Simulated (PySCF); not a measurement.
# CHF$_{3}$, SMILES `FC(F)F`: electronic structure

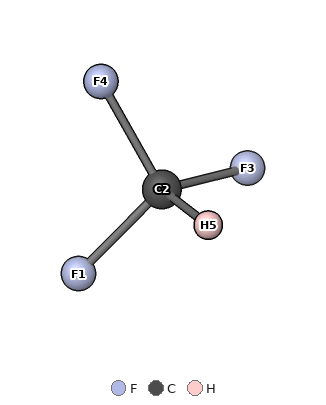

The molecule, with its atoms numbered as below. No frequency check shows the geometry to be a minimum.

Coordinates in Å:

```
F1       0.0107   -1.2435    0.1283
C2      -0.0001   -0.0000   -0.3371
F3      -1.0822    0.6125    0.1283
F4       1.0716    0.6310    0.1282
H5      -0.0008    0.0000   -1.4409
```

## 1. Bonding charge

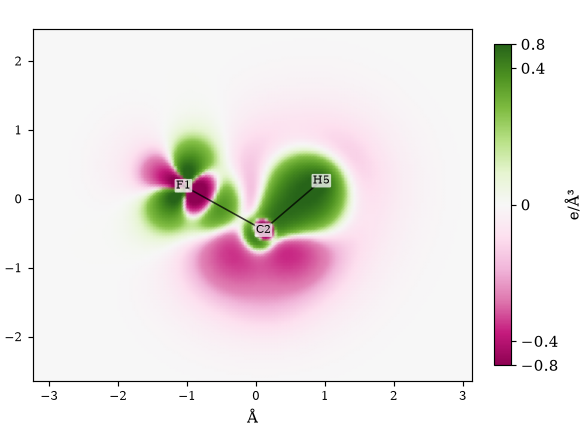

Deformation density (molecule less spherical, spin-averaged free atoms) in the plane of F1, C2 and H5; colour scale in e/Å³, logarithmic beyond ±0.1; green: gain, pink: loss.

Computed with PySCF, BLYP/aug-cc-pVDZ, geometry: GFN2-xTB.

**How much density has each bond in this plane gained at its critical point, relative to the free atoms?**

C2–H5: +0.83 e/Å³ at the bond critical point (bond length 1.10 Å). F1–C2: +0.08 e/Å³ at the bond critical point (bond length 1.33 Å); up to 0.6 Å beside the axis the gain reaches +0.27 e/Å³. In all, 1.0 electrons gather in the regions of gain relative to the promolecule. A small or negative value marks a very polar bond, one between electron-rich atoms, whose free-atom densities already overlap strongly, a long bond to a heavier atom, or a closed-shell contact such as a hydrogen bond.

**Where do the Hirshfeld charges lie?**

The highest Hirshfeld charge is on C2 (+0.22 e), the lowest on F1, F3 and F4 (−0.09 e).

## 2. Local ionisation energy

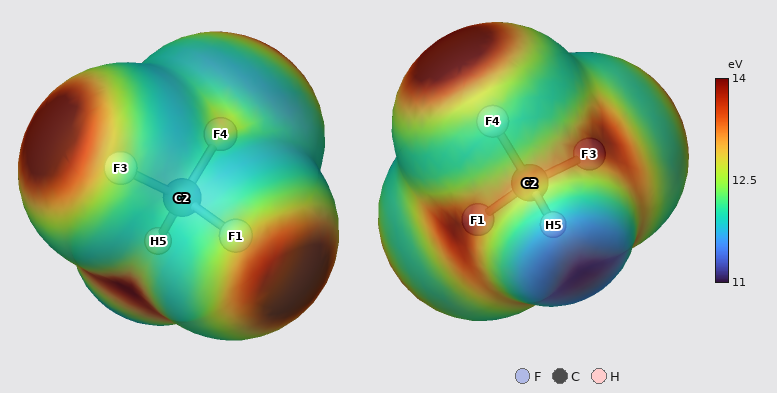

Average local ionisation energy on the surface of electron density 0.001 a.u. (back view left, front view right).

**Locate the minima of the map.**

The lowest value is 11.1 eV, 1.3 Å from H5. Further minima include 11.8 eV, 1.7 Å from F1, and at like points elsewhere. For comparison, the highest occupied orbital lies at −9.5 eV.

**What volume does the surface enclose, and what is the dipole moment?**

About 58 Å³; the dipole moment is 1.5 D.

## 3. In an electric field

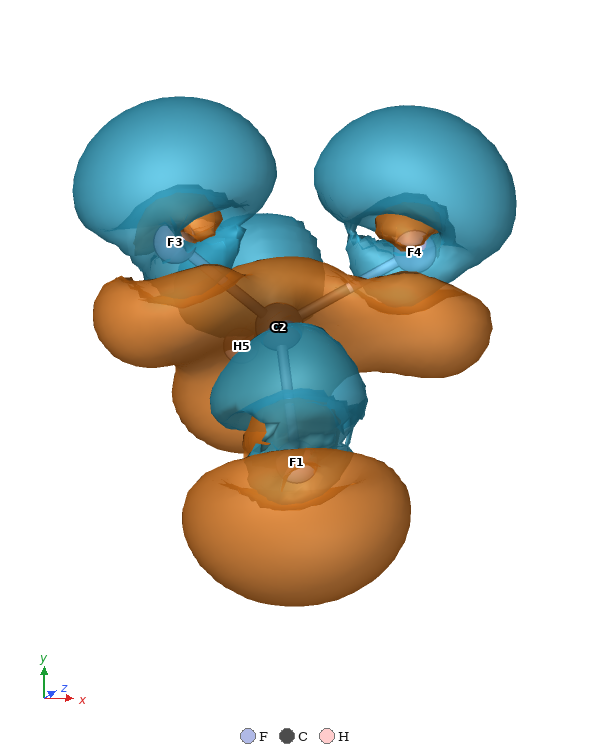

Change of the electron density in a uniform field of 0.41 V/Å, surfaces at ±0.002 e/Å³ (light blue: gain, orange: loss).

Level of theory: ωB97X/def2-SVPD (PySCF), at a geometry from GFN2-xTB.

**Along which Cartesian direction does the field point?**

Along −y: electrons gather on the +y side, against the field.

**How large is the response?**

The induced dipole is 0.38 D (along the field); α along this axis, from the fields in both directions, is 19 bohr³ (2.8 Å³).

**Which atoms gain and lose the most charge?**

Electrons gather most on F3 and F4 alike (Hirshfeld charge changes by −0.009 e) and leave F1 most (+0.017 e); 0.045 electrons are displaced in all.

## 4. Removing or adding an electron

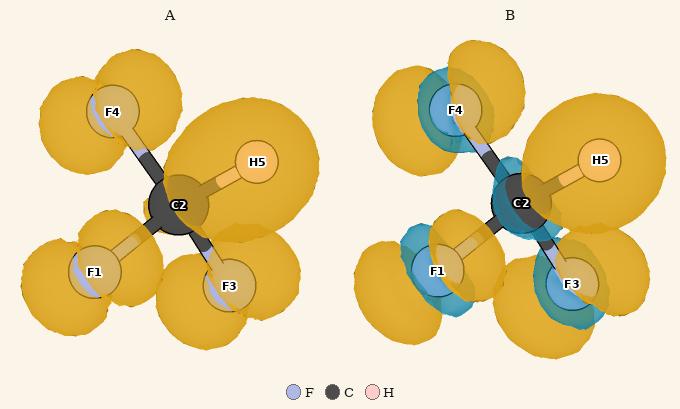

The Fukui function f⁻ from two separate SCF calculations and the density of the HOMO, at ±0.05 e/Å³ (yellow positive, teal negative).

Method: B3LYP/def2-SVPD; geometry: GFN2-xTB; program: PySCF.

**Which panel is which, and how good is the frozen-orbital picture?**

B is f⁻ (it has negative regions), A the HOMO density. The HOMO lies on F1, F3 and F4 (21 % each), C2 (19 %) and H5 (19 %); f⁻ (Hirshfeld-condensed) is largest on F1, F3 and F4 (0.22 each), H5 (0.19) and C2 (0.14); the vertical ionisation energy is 14.48 eV. Relaxation shifts 5 % of the electron between atoms. The orbital energy is −11.26 eV.

## 5. Stretching a bond

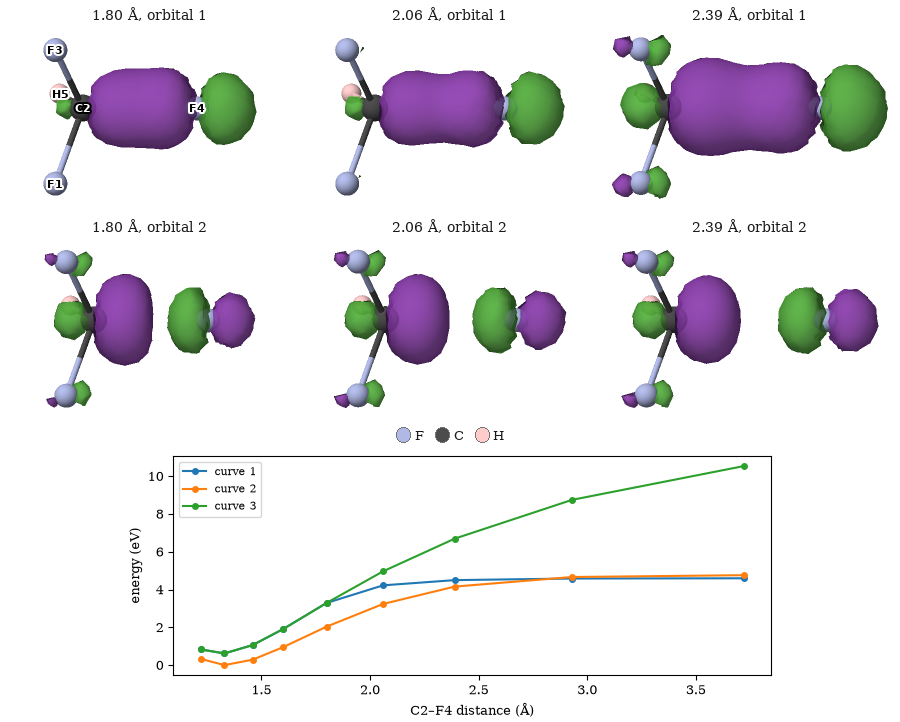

Rigid stretch of the C2–F4 bond. The two CASSCF(2,2) natural orbitals nearest half filling (orbital 1 the more occupied). Below: energies along the scan, from the lowest point of the three curves.

PySCF calculation, def2-SVP basis, gas phase; geometry: GFN2-xTB.

**How do the occupations change along the stretch?**

1.80 Å: 1.90 and 0.10; 2.06 Å: 1.80 and 0.20; 2.39 Å: 1.58 and 0.42. At the longest distance computed (3.72 Å) they are 1.04 and 0.96, and the effective number of unpaired electrons is 2.0.

**Which curve is which method?**

Curve 1 is UHF. Curve 2 is CASSCF(2,2). Curve 3 is RHF. RHF rises too steeply because it keeps both electrons in one orbital and so mixes in ionic fragments.

**Where does the UHF solution part from RHF?**

Between 1.60 Å (⟨S²⟩ = 0, the two coincide) and 1.80 Å (⟨S²⟩ = 0.03); at 3.72 Å ⟨S²⟩ is 1.01 and UHF lies 5.9 eV below RHF.

**How much energy does the stretch cost?**

By CASSCF, 4.8 eV from the lowest point of the scan (1.33 Å) to 3.72 Å; RHF gives 9.9 eV from its own lowest point. The fragments aren't relaxed and dynamic correlation is missing, so this isn't a bond dissociation energy.

Cost: 4 timed runs behind this (inputs of 5 atoms) needed 12 to 85 s of wall time each, on one thread of Arm Neoverse V2. The hosts were shared with other jobs.
